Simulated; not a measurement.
# Geometry relaxation, with input and output: Sc₃TiSe

Sc₃TiSe (Pm-3m, 5 atoms in the cell), computed with DFT, PBE, plane waves, PAW, no spin polarisation.

The structure was made by a generator, so it may or may not be a known phase. Figures and captions count atoms from 1; the log counts them from 0 in places.

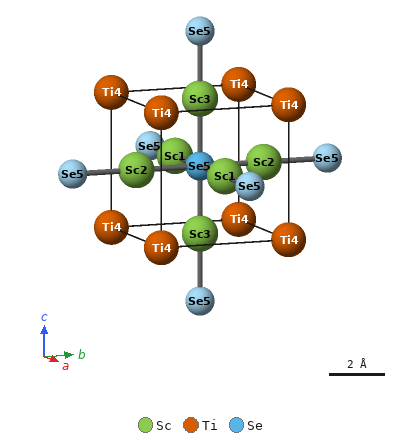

**Figure 1.** The input geometry (ball-and-stick view of the cell of the calculation, seen slightly off an axis; neighbours outside the cell are drawn fainter; atoms are numbered from 1 in the order of the input).

**Results in brief**

| quantity | value |
| --- | --- |
| outcome | converged |
| space group (tolerance 0.01 Å) | Pm-3m (221) |
| electrons treated | 61 |
| free energy | −14376.8281 eV |
| Fermi energy | 8.908 eV |
| gap on the k-point mesh | none (metallic) |
| pressure | −0.02 GPa |
| final volume | 123.78 Å³ |
| largest force (length of the vector) at the end | under 0.001 eV/Å |
| final cell | a = 4.984 Å, b = 4.984 Å, c = 4.984 Å, α = 90.00°, β = 90.00°, γ = 90.00° |
| hardware | 1 thread of Intel Xeon (Sapphire Rapids), 32 GiB of memory available, shared host |
| wall time | 8.8 s |
| peak memory | 0.57 GiB |

**Notes**

Settings chosen away from the usual ones: kpoints.mp_grid.grid set to [4, 4, 4] (from [8, 8, 8]); basis.ecutrho_ratio set to 8. These settings are looser than, or depart from, a standard set-up, so the numbers are not reference values for this system.

**Input**
```yaml
crystal:
  lattice:
    - [4.9804098464, 0.0, 0.0]
    - [0.0, 4.9804098464, 0.0]
    - [0.0, 0.0, 4.9804098464]
  atoms:
    - { symbol: Sc, position: [0.0, 0.5, 0.5] }
    - { symbol: Sc, position: [0.5, 0.0, 0.5] }
    - { symbol: Sc, position: [0.5, 0.5, 0.0] }
    - { symbol: Ti, position: [0.0, 0.0, 0.0] }
    - { symbol: Se, position: [0.5, 0.5, 0.5] }
basis:
  ecutwfc: 420
  ecutrho_ratio: 8
kpoints:
  mp_grid: { grid: [4, 4, 4] }
hamiltonian:
  xc: pbe
scf:
  occupations: { method: gaussian, width: 0.1 }
output:
  forces: true
  eigenvalues: true
  stress: true
relax:
  adjacent_minimum: "off"
  f_tol: 0.01
  max_steps: 80
  cell: { stress_tol: 0.05 }
```

Run as:
```bash
dft run input.yaml --threads 1 --pin off --max-ram 2560MiB --backend cpu --events-out ev --progress --plain --runs-dir out
```

**The program's output**
```
The last accepted step is kept in [file] (removed where the run ends without a failure and the disk answers)
Engine: dft, x86_64-unknown-linux-gnu
Pseudopotentials: kind: paw
Pseudopotential: Sc, paw, valence charge 11, recommended cutoff 420 eV (normal), Sc.paw
Pseudopotential: Ti, paw, valence charge 12, recommended cutoff 420 eV (normal), Ti.paw
Pseudopotential: Se, paw, valence charge 16, recommended cutoff 420 eV (normal), Se.paw
Functional definition: PBE
  parameter kappa = 0.804
  parameter beta = 0.06672455060314922
  exchange = pbe_x(kappa = kappa, mu = beta*pi^2/3)
  correlation = pbe_c(beta = beta)
Crystal: 5 atoms, lattice volume = 123.536 Å³
Basis set: ecut = 420 eV, 2469 PW (Γ), exchange–correlation on 96×96×96 points (8 copies of the dense FFT grid, shifted against one another)
Bands: 37, of which v1, the nominal top of the filled ones, is band 31 counted from 1 (30 counted from 0)
Symmetry: 48 space group operations
Space group: Pm-3m (ITA 221), of the structure as read, at distance tolerance 5.0e-5 Å
k-points: 10 of 64
Non-local potential: Sc, projectors of the file, l = 0: 3, l = 1: 2, l = 2: 3, l = 3: 1
Non-local potential: Ti, projectors of the file, l = 0: 3, l = 1: 2, l = 2: 3, l = 3: 1
Non-local potential: Se, projectors of the file, l = 0: 2, l = 1: 2, l = 2: 3, l = 3: 1
PAW form: soft (Blöchl's): semilocal exchange-correlation on the pseudo side does not see the compensation charge
PAW one-centre angular grid: Sc, 590 points (default); XC on 64 Gauss nodes
PAW one-centre angular grid: Ti, 590 points (default); XC on 64 Gauss nodes
PAW one-centre angular grid: Se, 590 points (default); XC on 64 Gauss nodes
Initial density: superposition of atomic densities (neutral atoms: chi_scale 0, normalization atom), corrected by the library's trained network
Initial wavefunctions: pseudopotential atomic-orbital guess
Functional: x = pbe(κ = 0.804, μ = 0.2195149727645171), c = pbe(β = 0.06672455060314922)
SCF iter   1: F=—  HF=-14376.872074 eV  |F-HF|=—  |Δ(HF+E_count)|=         —  Δρ=1.62e-2  dr2=7.76e-1  ethr=1.77e-3  ⟨swp⟩=4.9  Hψ=1401  notcnv=0
preconditioner: auto → Resta (q_TF=auto, 2.426 Å⁻¹)  ε∞=19.0  [insulator: Δε(μ)=0.153 eV  Ē_g=3.245 eV  σ=0.100 eV  W_gap=0.67  n_scr=26 (ndim 8)  ℏωp=13.8 eV  f_vac=0.000  D(μ)=7.18/eV (n_scr^D=80)  ε∞_Penn≈19.0]
SCF iter   2: F=—  HF=-14376.834749 eV  |F-HF|=—  |Δ(HF+E_count)|=   3.73e-2  Δρ=6.72e-3  dr2=1.46e-1  ethr=1.27e-3  ⟨swp⟩=1.6  Hψ=463  notcnv=0  defer=1
SCF iter   3: F=—  HF=-14376.828073 eV  |F-HF|=—  |Δ(HF+E_count)|=   6.68e-3  Δρ=1.66e-3  dr2=4.94e-3  ethr=2.39e-4  ⟨swp⟩=2.0  Hψ=380  notcnv=0  defer=3
SCF iter   4: F=—  HF=-14376.828186 eV  |F-HF|=—  |Δ(HF+E_count)|=   1.13e-4  Δρ=7.55e-4  dr2=1.64e-3  ethr=8.10e-6  ⟨swp⟩=2.0  Hψ=623  notcnv=0  defer=2
SCF iter   5: F=—  HF=-14376.828043 eV  |F-HF|=—  |Δ(HF+E_count)|=   1.43e-4  Δρ=5.05e-4  dr2=7.97e-4  ethr=2.70e-6  ⟨swp⟩=2.0  Hψ=410  notcnv=0  defer=2
SCF iter   6: F=—  HF=-14376.828006 eV  |F-HF|=—  |Δ(HF+E_count)|=   3.78e-5  Δρ=1.29e-4  dr2=4.86e-5  ethr=1.31e-6  ⟨swp⟩=1.6  Hψ=371  notcnv=0  defer=2
SCF iter   7: F=—  HF=-14376.828005 eV  |F-HF|=—  |Δ(HF+E_count)|=   6.68e-7  Δρ=1.31e-5  dr2=2.43e-7  ethr=7.97e-8  ⟨swp⟩=1.9  Hψ=386  notcnv=0  defer=5
SCF iter   8: F=—  HF=-14376.828005 eV  |F-HF|=—  |Δ(HF+E_count)|=   4.16e-8  Δρ=1.02e-5  dr2=3.16e-7  ethr=1.64e-10  ⟨swp⟩=9.3  Hψ=1435  notcnv=0
SCF iter   9: F=-14376.828005 eV  HF=-14376.828005 eV  |F-HF|=2.07e-9  |Δ(HF+E_count)|=   1.60e-8  Δρ=1.20e-6  dr2=2.57e-9  ethr=1.64e-10  ⟨swp⟩=2.9  Hψ=1290  notcnv=0
SCF 1 converged in 9 iterations: F = -14376.828005 eV  dr2 = 2.57e-9
  greatest PAW one-centre occupation: 1.000 electrons in one spin orbital (limit 2), on the Se atom at site 4 (counted from 0), in its partial waves of l = 2
relax step   1: F+E_penalty+E_count = -14376.82800492 eV  Δ(F+E_penalty+E_count) = +0.000e0 eV  max|allowed force component| = 2.540e-29 eV/Å  Δτ_max = 0.0000 Å  P = +0.117 GPa  Ω = 123.536 Å³  (9 SCF iters, dr2 threshold 1.00e-7 eV, accepted)
Crystal: 5 atoms, lattice volume = 123.785 Å³
Initial density: handed on by an earlier stage of this run
Initial wavefunctions: those handed on with the density
iter 1 solved again at ethr=4.12e-7 eV; its pass at ethr=3.10e-3 eV (dr2=2.51e-4 eV) is discarded
SCF iter   1: F=—  HF=-14376.828065 eV  |F-HF|=—  |Δ(HF+E_count)|=         —  Δρ=3.10e-4  dr2=2.73e-4  ethr=4.12e-7  ⟨swp⟩=2.0  Hψ=1513  notcnv=0
preconditioner: auto → Resta (q_TF=auto, 2.425 Å⁻¹)  ε∞=12.4  [insulator: Δε(μ)=0.114 eV  Ē_g=4.287 eV  σ=0.100 eV  W_gap=0.53  n_scr=26 (ndim 8)  ℏωp=14.5 eV  f_vac=0.000  D(μ)=7.90/eV (n_scr^D=80)  ε∞_Penn≈12.4]
SCF iter   2: F=—  HF=-14376.828058 eV  |F-HF|=—  |Δ(HF+E_count)|=   7.93e-6  Δρ=1.32e-4  dr2=5.05e-5  ethr=4.12e-7  ⟨swp⟩=1.1  Hψ=371  notcnv=0
SCF iter   3: F=—  HF=-14376.828054 eV  |F-HF|=—  |Δ(HF+E_count)|=   3.78e-6  Δρ=1.40e-5  dr2=1.32e-7  ethr=8.28e-8  ⟨swp⟩=1.9  Hψ=386  notcnv=0
SCF iter   4: F=—  HF=-14376.828051 eV  |F-HF|=—  |Δ(HF+E_count)|=   3.11e-6  Δρ=3.73e-6  dr2=1.29e-8  ethr=2.16e-10  ⟨swp⟩=3.0  Hψ=681  notcnv=0
iter 5 did not close the SCF: its close was put off for the readings that it lacked (scf_convergence_deferred on its scf_iter line)
SCF iter   5: F=-14376.828051 eV  HF=-14376.828051 eV  |F-HF|=1.76e-10  |Δ(HF+E_count)|=   2.27e-9  Δρ=9.76e-7  dr2=1.12e-9  ethr=2.11e-11  ⟨swp⟩=2.0  Hψ=636  notcnv=0
SCF iter   6: F=-14376.828051 eV  HF=-14376.828051 eV  |F-HF|=2.11e-10  |Δ(HF+E_count)|=  2.53e-10  Δρ=3.50e-7  dr2=1.41e-10  ethr=1.83e-12  ⟨swp⟩=2.0  Hψ=1138  notcnv=0
SCF 2 converged in 6 iterations: F = -14376.828051 eV  dr2 = 1.41e-10
relax step   2: F+E_penalty+E_count = -14376.82805061 eV  Δ(F+E_penalty+E_count) = -4.570e-5 eV  max|allowed force component| = 2.719e-29 eV/Å  Δτ_max = 0.0000 Å  P = -0.019 GPa  Ω = 123.785 Å³  energy of the carried Pulay correction = -2.996e-5 eV  (6 SCF iters, dr2 threshold 3.41e-8 eV, accepted)
Initial wavefunctions: pseudopotential atomic-orbital guess (no wavefunctions were taken with the density)
iter 1 solved again at ethr=2.03e-6 eV; its pass at ethr=3.10e-3 eV (dr2=1.24e-3 eV) is discarded
SCF iter   1: F=—  HF=-14376.828106 eV  |F-HF|=—  |Δ(HF+E_count)|=         —  Δρ=3.77e-6  dr2=1.45e-8  ethr=2.03e-6  ⟨swp⟩=2.6  Hψ=2052  notcnv=0
eigensolver tolerance schedule: the retry pair's looser diagonalisation over-reported the residual by 85488.85 of it (diagonalisation noise at an unbounded share of the residual, at the tolerance the schedule requests for it); recorded, not acted on — ethr = c·dr2/N_el stays at c = 1.0e-1
preconditioner: auto → Resta (q_TF=auto, 2.425 Å⁻¹)  ε∞=12.4  [insulator: Δε(μ)=0.115 eV  Ē_g=4.287 eV  σ=0.100 eV  W_gap=0.53  n_scr=26 (ndim 8)  ℏωp=14.5 eV  f_vac=0.000  D(μ)=7.89/eV (n_scr^D=80)  ε∞_Penn≈12.4]
SCF iter   2: F=—  HF=-14376.828108 eV  |F-HF|=—  |Δ(HF+E_count)|=   1.91e-6  Δρ=3.65e-6  dr2=5.25e-9  ethr=2.38e-11  ⟨swp⟩=3.7  Hψ=959  notcnv=0
SCF iter   3: F=—  HF=-14376.828108 eV  |F-HF|=—  |Δ(HF+E_count)|=  7.71e-10  Δρ=1.87e-6  dr2=1.70e-9  ethr=8.60e-12  ⟨swp⟩=1.3  Hψ=447  notcnv=0
SCF iter   4: F=—  HF=-14376.828108 eV  |F-HF|=—  |Δ(HF+E_count)|=  3.49e-10  Δρ=4.83e-7  dr2=2.29e-10  ethr=2.79e-12  ⟨swp⟩=2.0  Hψ=456  notcnv=0
iter 5 did not close the SCF: its close was put off for the readings that it lacked (scf_convergence_deferred on its scf_iter line)
SCF iter   5: F=-14376.828108 eV  HF=-14376.828108 eV  |F-HF|=3.27e-11  |Δ(HF+E_count)|=  5.09e-11  Δρ=1.61e-7  dr2=4.50e-11  ethr=1.00e-12  ⟨swp⟩=2.0  Hψ=496  notcnv=0
SCF iter   6: F=-14376.828108 eV  HF=-14376.828108 eV  |F-HF|=9.09e-12  |Δ(HF+E_count)|=  1.82e-12  Δρ=7.95e-8  dr2=1.10e-11  ethr=1.00e-12  ⟨swp⟩=3.4  Hψ=1136  notcnv=0
SCF 3 converged in 6 iterations: F = -14376.828108 eV  dr2 = 1.10e-11
relax step   3: F+E_penalty+E_count = -14376.82810834 eV  Δ(F+E_penalty+E_count) = -5.773e-5 eV  max|allowed force component| = 1.054e-29 eV/Å  Δτ_max = 0.0000 Å  P = -0.019 GPa  Ω = 123.785 Å³  stress off target by 1.93e-2 GPa  SCF on the basis re-selected at this cell (its energy is not comparable with the rows above)  (6 SCF iters)
```

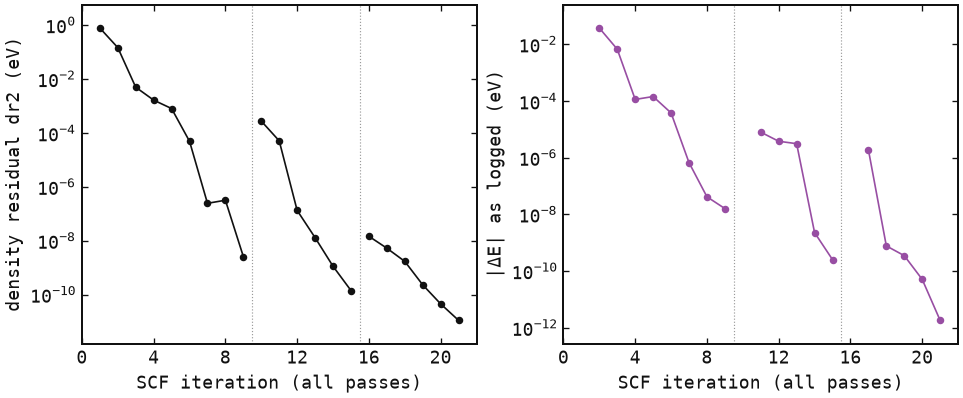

**Figure 2.** Convergence of the self-consistent field: density residual dr2 and size of the energy change against the SCF iteration. The dotted lines part the SCF passes of the relaxation: geometry steps, rejected trials and re-solves on a re-selected basis. The passes take 9, 6 and 6 iterations.

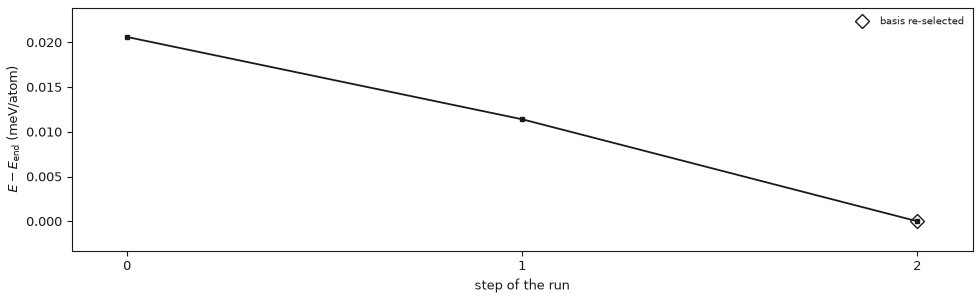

**Figure 3.** Progress of the relaxation, step by step (the first geometry is step 0 here and step 1 in the log). The atoms keep their places relative to the cell (all moves are under 0.005 Å). The energy falls by next to nothing (0.0 meV per atom) in 1 geometry step. All forces vanish by symmetry, so only the cell relaxes. The pressure goes from 0.12 to −0.02 GPa. A last SCF at the same geometry on a re-selected plane-wave basis shifts the energy by next to nothing (0.0 meV per atom).

```
basis re-selected at this cell: Δ(F+E_penalty+E_count) = -5.773e-5 eV, ΔP = -0.000 GPa vs the last step (what re-selecting the basis moved, of the pressure what is left beyond the Pulay correction that the steps carried, after the strain that the cell walked since its last selection, with what the two solves' SCF thresholds leave and, on support functions, any second-order correction that the steps lacked; it is no measure of the basis error at this ecutwfc). This SCF's stress stands 1.93e-2 GPa from its target on what of the cell is left free (relax.cell.stress_tol is 5.00e-2 GPa) and its largest allowed force component is 1.05e-29 eV/Å (relax.f_tol is 1.00e-2 eV/Å): within both
SCF converged after 6 iterations
Free energy (F): -14376.828108 eV
Harris-Foulkes:  -14376.828108 eV  (|F-HF|=9.09e-12)
Internal energy: -14376.788673 eV  (E = F + TS)
E sigma→0 (E₀):  -14376.808391 eV
Entropy (-TS):   -0.039435 eV (-7.887 meV/atom)
Fermi energy:    8.908033 eV
--- Per-component energies (eV) ---
  E_band       = -1125.559125
  E_kinetic    = 1173.197500
  E_local      = -6698.079926  (includes V_loc(G=0)·N_el)
  E_nonlocal   = -338.554979
  E_hartree    = 2821.418403
  E_xc         = -514.052362
  E_vxc        = -606.767984  (∫ρ·V_xc dr)
  E_paw        = -5824.540859  (= ΣΔE_a)
  E_vpaw       = -298.190608  (= ΣTr[D̂ρ^β])
  E_aug_tail   = -0.000008  (compensation charges beyond the density's cutoff)
  E_ewald      = -4996.176440
  E_smearing   = -0.039435  (= −TS)
  E_closure    = -0.000000  (closes the sum)
  Σ components = -14376.828108   (vs F -14376.828108, Δ=0.00e0)
--- Forces (eV/Å), atoms counted from 1 ---
  atom   1  Sc    -0.00000000    -0.00000000     0.00000000
  atom   2  Sc     0.00000000    -0.00000000     0.00000000
  atom   3  Sc     0.00000000    -0.00000000    -0.00000000
  atom   4  Ti    -0.00000000     0.00000000    -0.00000000
  atom   5  Se    -0.00000000    -0.00000000    -0.00000000
  max |Σ_I F_I| component: 1.24e-29 eV/Å
--- Stress (GPa, compression-positive) ---
       -0.019345       0.000000      -0.000000
        0.000000      -0.019345       0.000000
       -0.000000       0.000000      -0.019345
  P = ⅓ Tr σ = -0.0193 GPa (-0.193 kbar)
--- Band table (eV; the first three rows and the last of 10) ---
  k-point 0: bands = ["-48.5044", "-40.5328", "-40.5181", "-40.5181", "-39.5419", "-39.5419", "-39.5290", "-39.5290", "-39.5290", "-24.7198", "-24.7198", "-24.7198", "-19.2773", "-19.2773", "-19.2773", "-19.1407", "-19.1407", "-19.1407", "-19.1144", "-19.1144", "-19.1144", "-5.8398", "5.0997", "5.0997", "5.0997", "5.2952", "7.9754", "7.9754", "8.2138", "8.2138", "8.2138", "9.8128", "9.8128", "9.8128", "10.5881", "10.5881", "11.1457"]
  k-point 1: bands = ["-48.5044", "-40.5300", "-40.5181", "-40.5168", "-39.5465", "-39.5419", "-39.5290", "-39.5290", "-39.5290", "-24.7199", "-24.7197", "-24.7197", "-19.2676", "-19.2676", "-19.2640", "-19.1443", "-19.1443", "-19.1414", "-19.1361", "-19.1205", "-19.1205", "-5.6835", "4.0468", "4.9711", "4.9711", "5.9239", "8.0191", "8.2287", "8.4074", "8.5037", "8.5037", "9.5529", "9.7918", "9.7918", "10.2500", "10.6714", "10.6873"]
  k-point 2: bands = ["-48.5044", "-40.5278", "-40.5180", "-40.5150", "-39.5512", "-39.5419", "-39.5290", "-39.5290", "-39.5289", "-24.7201", "-24.7197", "-24.7197", "-19.2562", "-19.2562", "-19.2440", "-19.1646", "-19.1508", "-19.1508", "-19.1422", "-19.1252", "-19.1252", "-5.5164", "3.3341", "4.8564", "4.8564", "6.8844", "7.2866", "8.5472", "8.8040", "8.8848", "8.8848", "9.0885", "9.5557", "9.5557", "9.8159", "10.4919", "10.7864"]
  k-point 9: bands = ["-48.5044", "-40.5149", "-40.5149", "-40.5149", "-39.5557", "-39.5557", "-39.5290", "-39.5290", "-39.5290", "-24.7203", "-24.7203", "-24.7203", "-19.4520", "-19.2057", "-19.2057", "-19.2057", "-19.1356", "-19.1356", "-19.0981", "-19.0981", "-19.0981", "-4.8471", "3.1978", "3.1978", "3.1978", "7.4804", "8.6624", "8.6624", "8.6624", "8.8516", "8.8516", "8.8516", "9.6766", "9.6766", "10.3697", "10.3697", "10.3697"]
--- Relaxed structure (2 steps of the walk, 2 accepted, 1 SCFs on fresh bases) ---
  F+E_penalty+E_count = -14376.82810834 eV   max|allowed force component| = 1.054e-29 eV/Å   (the final SCF, on the basis selected at the relaxed cell)
  cell:  # Å, volume = 123.7849 Å³
    - [4.9837464907188, 4.0123540508067405e-36, 6.419766481290785e-35]
    - [4.0123540508067405e-36, 4.9837464907188, 0.0]
    - [6.018531076210112e-35, 0.0, 4.9837464907188]
  atoms:
    - { symbol: Sc, position: [3.7260261820410053e-37, 0.5, 0.5] }
    - { symbol: Sc, position: [0.5, -8.575524785525097e-38, 0.5] }
    - { symbol: Sc, position: [0.5, 0.5, 1.2273228133411362e-38] }
    - { symbol: Ti, position: [-2.5679369632985246e-37, 1.0306364650493466e-37, 1.5420209706081828e-38] }
    - { symbol: Se, position: [0.5, 0.5, 0.5] }
```

**Trajectory as extended XYZ (Å, eV, eV/Å), 3 frames, from step=1 to step=3**
```
5
Lattice="4.9804 0.0000 0.0000 0.0000 4.9804 0.0000 0.0000 0.0000 4.9804" Properties=species:S:1:pos:R:3:forces:R:3 step=1 energy=-14376.82800 pressure_GPa=0.12
Sc    0.0000    2.4902    2.4902    0.0000   0.0000   0.0000
Sc    2.4902    0.0000    2.4902    0.0000   0.0000   0.0000
Sc    2.4902    2.4902    0.0000    0.0000   0.0000   0.0000
Ti    0.0000    0.0000    0.0000    0.0000   0.0000   0.0000
Se    2.4902    2.4902    2.4902    0.0000   0.0000   0.0000
5
Lattice="4.9837 0.0000 0.0000 0.0000 4.9837 0.0000 0.0000 0.0000 4.9837" Properties=species:S:1:pos:R:3:forces:R:3 step=2 energy=-14376.82805 pressure_GPa=-0.02
Sc    0.0000    2.4919    2.4919    0.0000   0.0000   0.0000
Sc    2.4919    0.0000    2.4919    0.0000   0.0000   0.0000
Sc    2.4919    2.4919    0.0000    0.0000   0.0000   0.0000
Ti    0.0000    0.0000    0.0000    0.0000   0.0000   0.0000
Se    2.4919    2.4919    2.4919    0.0000   0.0000   0.0000
5
Lattice="4.9837 0.0000 0.0000 0.0000 4.9837 0.0000 0.0000 0.0000 4.9837" Properties=species:S:1:pos:R:3:forces:R:3 step=3 energy=-14376.82811 pressure_GPa=-0.02
Sc    0.0000    2.4919    2.4919    0.0000   0.0000   0.0000
Sc    2.4919    0.0000    2.4919    0.0000   0.0000   0.0000
Sc    2.4919    2.4919    0.0000    0.0000   0.0000   0.0000
Ti    0.0000    0.0000    0.0000    0.0000   0.0000   0.0000
Se    2.4919    2.4919    2.4919    0.0000   0.0000   0.0000
```
